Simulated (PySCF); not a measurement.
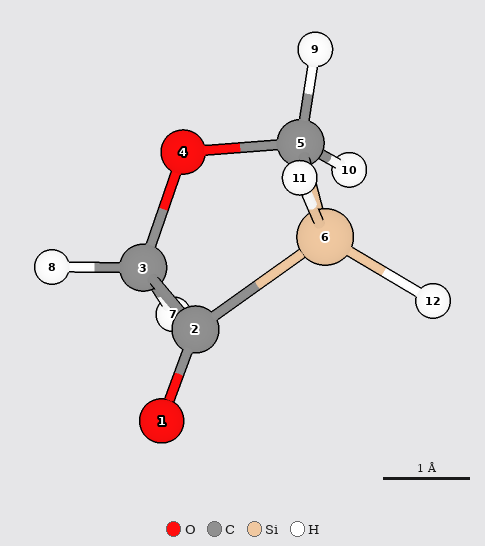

Figure 1. The structure as given in the input (ball-and-stick view, seen at a tilt; atoms are numbered from 1 in the order of the input).

Geometry relaxation of C3H6O2Si

C3H6O2Si, SMILES O=C1COC[SiH2]1, computed with PBE0-D3(BJ)/def2-SVP geometry optimisation, gas phase (PySCF 2.14.0).

### The input
```
{"job": {"xc": "PBE0", "basis": "def2-SVP", "d3": "d3bj", "grid": 1, "shake": 0.01, "kind": "geom"}, "charge": 0, "multiplicity": 1}
O     -0.403350    -2.508790     0.111400
C     -0.262710    -1.295380     0.107910
C     -1.393740    -0.278770    -0.094910
O     -0.931050     1.002130     0.317870
C      0.348810     1.294630    -0.148070
Si     1.367640    -0.261590     0.266840
H     -1.617750    -0.290470    -1.160680
H     -2.250400    -0.532570     0.480140
H      0.643660     2.212970     0.407900
H      0.322530     1.527290    -1.202530
H      1.858620    -0.278030     1.649490
H      2.357440    -0.619710    -0.744360
```

The first line tells a small driver script what to run in PySCF; the rest is the geometry in Å.

Command:
```bash
OMP_NUM_THREADS=1 python <driver script> task.json out
```

### Log
```
step   0  E = -557.11712361  max force = 0.037305
step   1  E = -557.12144976  max force = 0.011147
step   2  E = -557.12203358  max force = 0.004922
step   3  E = -557.12223535  max force = 0.002848
step   4  E = -557.12229342  max force = 0.000666
step   5  E = -557.12231876  max force = 0.000562
step   6  E = -557.12232634  max force = 0.000490
step   7  E = -557.12233028  max force = 0.000144
optimisation converged
```

### Trajectory as extended XYZ (Å, eV, eV/Å), 8 frames, from step=0 to step=7
```
12
Properties=species:S:1:pos:R:3:forces:R:3 step=0 energy=-15159.92911
O    -0.4033   -2.5088    0.1114   -0.0508   1.4818  -0.0349
C    -0.2627   -1.2954    0.1079   -0.1190  -1.5512   0.0322
C    -1.3937   -0.2788   -0.0949    1.9183   0.7743   0.1211
O    -0.9311    1.0021    0.3179   -1.2749  -1.0203   0.2873
C     0.3488    1.2946   -0.1481    0.6294   0.6125   1.0994
Si    1.3676   -0.2616    0.2668   -0.6727   0.3662  -0.1312
H    -1.6178   -0.2905   -1.1607   -0.3575  -0.0061  -0.6807
H    -2.2504   -0.5326    0.4801   -1.1618  -0.3300   0.6409
H     0.6437    2.2130    0.4079    0.1445  -0.3032  -0.3929
H     0.3225    1.5273   -1.2025    0.2027   0.2162  -1.0202
H     1.8586   -0.2780    1.6495    0.2534   0.0016   0.3575
H     2.3574   -0.6197   -0.7444    0.4884  -0.2418  -0.2785
12
Properties=species:S:1:pos:R:3:forces:R:3 step=1 energy=-15160.04683
O    -0.6714   -2.3832   -0.4782    0.1039  -0.5453   0.0408
C    -0.3728   -1.2824   -0.1145   -0.2331   0.5732  -0.1182
C    -1.3915   -0.1360   -0.0772   -0.3137  -0.1666   0.1007
O    -0.8490    0.9906    0.5374    0.2169   0.1170  -0.0817
C     0.4601    1.2716    0.0457   -0.0983  -0.0907  -0.1972
Si    1.3290   -0.4129    0.2491    0.1901   0.0036   0.0625
H    -1.6845    0.0408   -1.1398   -0.0150   0.0942   0.1279
H    -2.2982   -0.4405    0.4832    0.2034   0.0438  -0.1666
H     0.8732    2.0945    0.6419   -0.0047   0.0335   0.0303
H     0.4349    1.5988   -1.0204   -0.0356  -0.0265   0.1928
H     1.8556   -0.5945    1.6310   -0.0370  -0.0450   0.0222
H     2.3572   -0.7745   -0.7654    0.0232   0.0088  -0.0135
12
Properties=species:S:1:pos:R:3:forces:R:3 step=2 energy=-15160.06272
O    -0.6331   -2.4101   -0.4606   -0.1292   0.1045   0.0761
C    -0.3806   -1.2811   -0.1335    0.1670   0.1862   0.0385
C    -1.3979   -0.1306   -0.0770   -0.1908  -0.2531  -0.1257
O    -0.8411    0.9935    0.5327    0.0960  -0.0581   0.0034
C     0.4634    1.2699    0.0350    0.0220   0.0066   0.0086
Si    1.3280   -0.4132    0.2452    0.0810  -0.0078  -0.0341
H    -1.7112    0.0699   -1.1263   -0.0188   0.0206   0.0181
H    -2.2921   -0.4369    0.4886    0.0163   0.0091  -0.0147
H     0.8745    2.0928    0.6351    0.0046   0.0121  -0.0089
H     0.4337    1.6020   -1.0237   -0.0210   0.0006   0.0239
H     1.8314   -0.6045    1.6352   -0.0372  -0.0335   0.0069
H     2.3674   -0.7794   -0.7579    0.0100   0.0126   0.0078
12
Properties=species:S:1:pos:R:3:forces:R:3 step=3 energy=-15160.06821
O    -0.6470   -2.4014   -0.4405    0.0284   0.0655   0.0524
C    -0.3765   -1.2694   -0.1358   -0.0450  -0.1030  -0.0293
C    -1.4043   -0.1339   -0.0827    0.1465  -0.0085  -0.0917
O    -0.8366    0.9873    0.5268   -0.0049   0.0549   0.0770
C     0.4678    1.2677    0.0316   -0.0279   0.0204   0.0769
Si    1.3393   -0.4117    0.2413   -0.0353  -0.0066  -0.0595
H    -1.7288    0.0736   -1.1260    0.0002  -0.0016  -0.0206
H    -2.2903   -0.4433    0.4882   -0.0377  -0.0170   0.0564
H     0.8738    2.0919    0.6345   -0.0038  -0.0009  -0.0166
H     0.4338    1.6045   -1.0229    0.0144   0.0082  -0.0554
H     1.8265   -0.6168    1.6352   -0.0289  -0.0185  -0.0032
H     2.3847   -0.7763   -0.7569   -0.0059   0.0071   0.0134
12
Properties=species:S:1:pos:R:3:forces:R:3 step=4 energy=-15160.06979
O    -0.6477   -2.4038   -0.4299   -0.0019  -0.0105   0.0251
C    -0.3765   -1.2703   -0.1351    0.0079  -0.0181  -0.0216
C    -1.4006   -0.1336   -0.0855    0.0297   0.0053  -0.0135
O    -0.8356    0.9882    0.5281   -0.0059   0.0141   0.0169
C     0.4678    1.2707    0.0327   -0.0050   0.0044   0.0343
Si    1.3372   -0.4116    0.2370   -0.0128   0.0092  -0.0326
H    -1.7260    0.0732   -1.1291    0.0079   0.0076  -0.0017
H    -2.2862   -0.4432    0.4887   -0.0176  -0.0066   0.0112
H     0.8741    2.0939    0.6362    0.0034   0.0011  -0.0083
H     0.4350    1.6091   -1.0227    0.0037  -0.0006  -0.0188
H     1.8175   -0.6245    1.6316   -0.0131  -0.0122   0.0047
H     2.3835   -0.7758   -0.7592    0.0037   0.0064   0.0043
12
Properties=species:S:1:pos:R:3:forces:R:3 step=5 energy=-15160.07048
O    -0.6495   -2.4075   -0.4163   -0.0081  -0.0144   0.0094
C    -0.3764   -1.2710   -0.1354    0.0178  -0.0003  -0.0163
C    -1.3987   -0.1332   -0.0879   -0.0224   0.0166   0.0289
O    -0.8346    0.9885    0.5290   -0.0034  -0.0065  -0.0064
C     0.4684    1.2726    0.0338    0.0044  -0.0061   0.0027
Si    1.3363   -0.4113    0.2320   -0.0012   0.0094  -0.0077
H    -1.7229    0.0765   -1.1312    0.0085   0.0025  -0.0015
H    -2.2852   -0.4426    0.4866    0.0001   0.0017  -0.0138
H     0.8755    2.0950    0.6377    0.0023   0.0004  -0.0015
H     0.4362    1.6123   -1.0219   -0.0027  -0.0044   0.0033
H     1.8080   -0.6342    1.6281   -0.0004  -0.0042   0.0025
H     2.3854   -0.7728   -0.7618    0.0052   0.0053   0.0004
12
Properties=species:S:1:pos:R:3:forces:R:3 step=6 energy=-15160.07068
O    -0.6515   -2.4093   -0.4095   -0.0045  -0.0042   0.0038
C    -0.3767   -1.2714   -0.1355    0.0075  -0.0005  -0.0095
C    -1.3983   -0.1324   -0.0888   -0.0192   0.0115   0.0252
O    -0.8343    0.9883    0.5302   -0.0019  -0.0103  -0.0061
C     0.4686    1.2725    0.0353    0.0033  -0.0029  -0.0052
Si    1.3362   -0.4115    0.2297    0.0012   0.0029   0.0023
H    -1.7190    0.0793   -1.1328    0.0057   0.0005  -0.0031
H    -2.2870   -0.4414    0.4826    0.0031   0.0026  -0.0133
H     0.8763    2.0945    0.6392    0.0009   0.0007   0.0008
H     0.4360    1.6128   -1.0204   -0.0022  -0.0029   0.0058
H     1.8050   -0.6394    1.6261    0.0035  -0.0010   0.0000
H     2.3871   -0.7696   -0.7634    0.0027   0.0035  -0.0006
12
Properties=species:S:1:pos:R:3:forces:R:3 step=7 energy=-15160.07079
O    -0.6538   -2.4105   -0.4050   -0.0002   0.0025   0.0005
C    -0.3773   -1.2719   -0.1354   -0.0025   0.0009  -0.0026
C    -1.3983   -0.1315   -0.0899   -0.0046   0.0007   0.0059
O    -0.8345    0.9875    0.5321   -0.0003  -0.0063   0.0003
C     0.4685    1.2719    0.0377    0.0011   0.0019  -0.0061
Si    1.3363   -0.4121    0.2286    0.0009  -0.0026   0.0074
H    -1.7132    0.0822   -1.1353    0.0018   0.0001  -0.0024
H    -2.2902   -0.4397    0.4764    0.0012   0.0014  -0.0053
H     0.8768    2.0935    0.6418   -0.0012   0.0000   0.0019
H     0.4352    1.6127   -1.0178    0.0000  -0.0001   0.0033
H     1.8047   -0.6438    1.6246    0.0043   0.0005  -0.0016
H     2.3883   -0.7661   -0.7650   -0.0006   0.0008  -0.0012
```

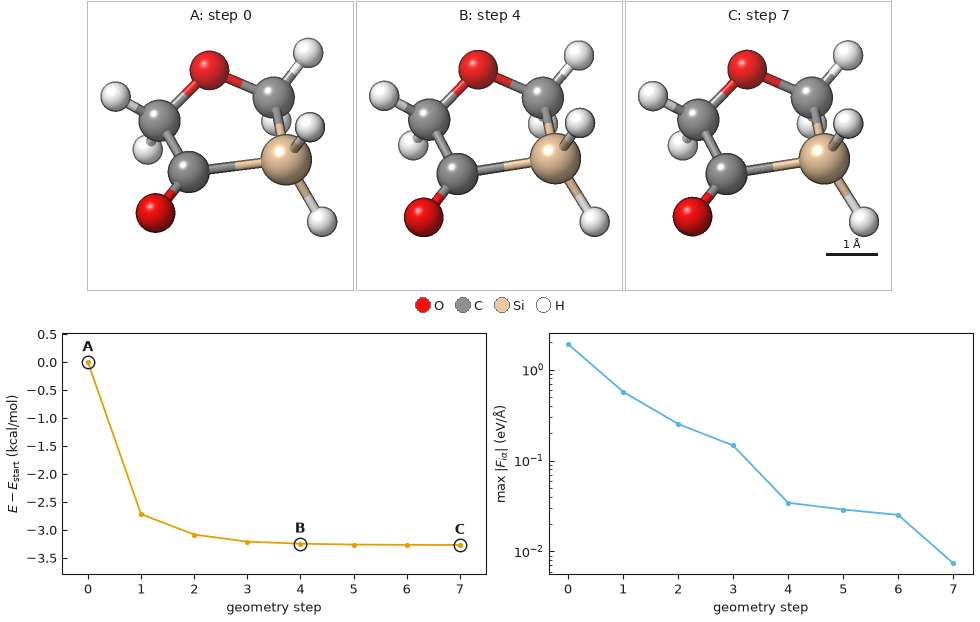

Figure 2. Frames of the relaxation (ball-and-stick view, seen at a tilt) above the curves, on which the letters mark them (steps are counted from 0).

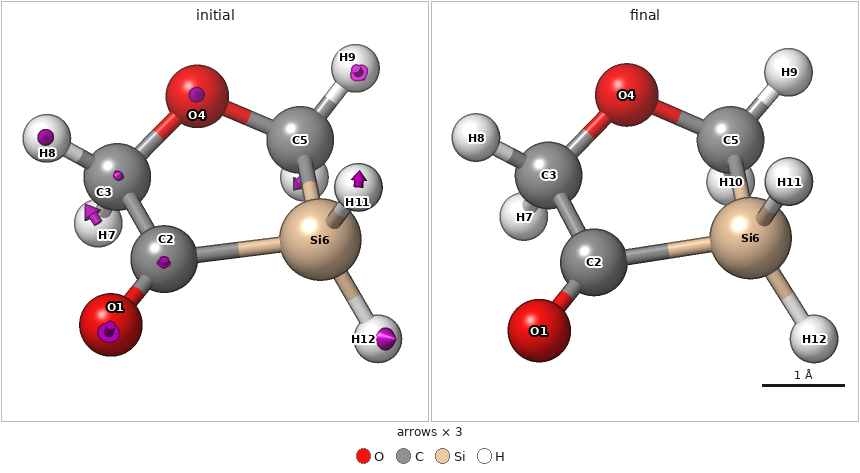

Figure 3. Before (left) and after (right) the relaxation, at one scale (ball-and-stick view, seen at a tilt). The pink arrows give the displacements, magnified 3 times. The largest move after the best rigid fit is that of O1, 0.15 Å. By element the largest moves are O 0.15 Å, H 0.14 Å, C 0.05 Å, Si 0.02 Å. Distances before and after: C3–H8 1.063 → 1.101 Å, Si6–H12 1.460 → 1.490 Å, C5–H10 1.080 → 1.110 Å, O4–C5 1.393 → 1.422 Å. Among the angles that change: H11–Si6–H12 115.0° → 111.5°, C5–Si6–H12 114.3° → 117.7°, H7–C3–H8 111.2° → 107.9°. The energy falls by 3.27 kcal/mol in 7 geometry steps. Largest force component: 1.9 eV/Å at the start, 0.0074 eV/Å at the end. (Atoms are counted from 1 in the order of the input.)

### Summary

- outcome: converged
- total energy: −557.122330 hartree
- dipole moment: 2.17 D
- point group: C1
- hardware: 1 CPU thread, shared host
- wall time: 45 s
- peak memory: 0.52 GiB

Hardware: one thread of Arm Neoverse V1. The machine was shared with other jobs.
